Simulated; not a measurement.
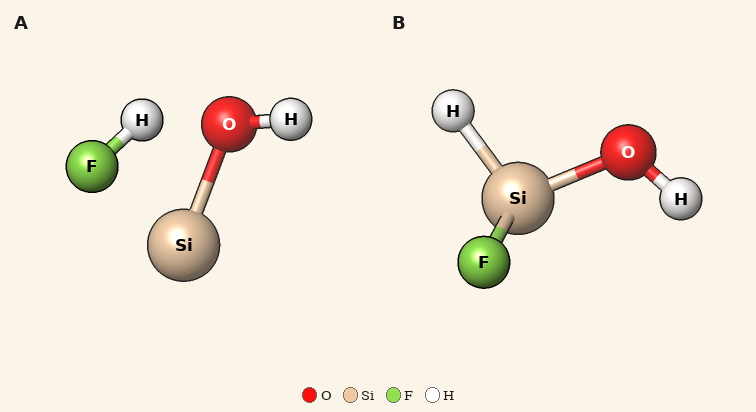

2 stationary structures of one formula. The species is neutral and a spin doublet. Geometries: PBE-D4/def2-SVP. Electronic energies: PBE-D4/def2-SVP, without zero-point energy. No frequency run is at hand to confirm each as a minimum.

> Which structure is the most stable?

B is lowest (C1); A lies 2.052 eV above it (C1).

Cost: of two timed runs behind this (inputs of 5 atoms), the shorter took 19 s of wall time and the longer 26 s, on 2 threads of Arm Neoverse V2. The hosts were shared, and the program was a development build.
